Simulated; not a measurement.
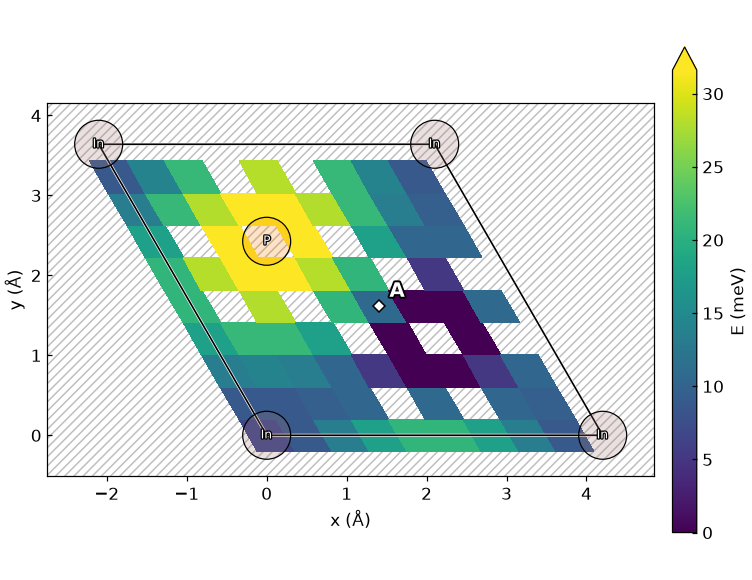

N₂ on a two-dimensional sheet of InP of the honeycomb type (2 atoms of substrate and one adsorbate in a 1 × 1 cell). N2 is moved over the surface cell; relaxed at each place: the height of the adsorbate's atoms; substrate rigid; the origin of the map has the adsorbate above In1. Places are given modulo a cell vector. The map is drawn in real space over the plane of the surface. The grid has 9 × 9 points; 15 points were computed and 52 follow by symmetry. At 14 points there is no value. Energies are in meV, from the lowest grid point. With one adsorbate in each 1 × 1 cell, its nearest image is 4.2 Å away, so neighbouring adsorbates interact. These are results of DFT PBE+D3(BJ), scalar-relativistic, plane waves, PAW, not measurements. Settings: cutoff 420 eV, k-mesh 9×9×1, gaussian smearing 0.05 eV, no spin polarisation.

Drawn: one coloured cell a grid point, labelled circles for the atoms of the top layer, the outline of one cell of the plane, one colour for all values above the top of the scale, hatched blanks where no value was computed, the point A.

**Which way does the force act at A, and how strong is it?**

A, at (5/9, 4/9) of the cell vectors, is not a stationary point. The computed force is 0.029 eV/Å in the plane, pointing down and right in the picture (components 0.025 and −0.015 eV/Å).

PAW datasets: the set soft_1.

Timing: the run behind this (4 atoms in its input) took 30 min (wall time) on one thread of Arm Neoverse V2. Launch command: `dft run input.yaml --threads 1 --pin off --max-ram 3072MiB --backend cpu --events-out ev --progress --plain --runs-dir out`. The host was shared with other jobs. The program was a development build.
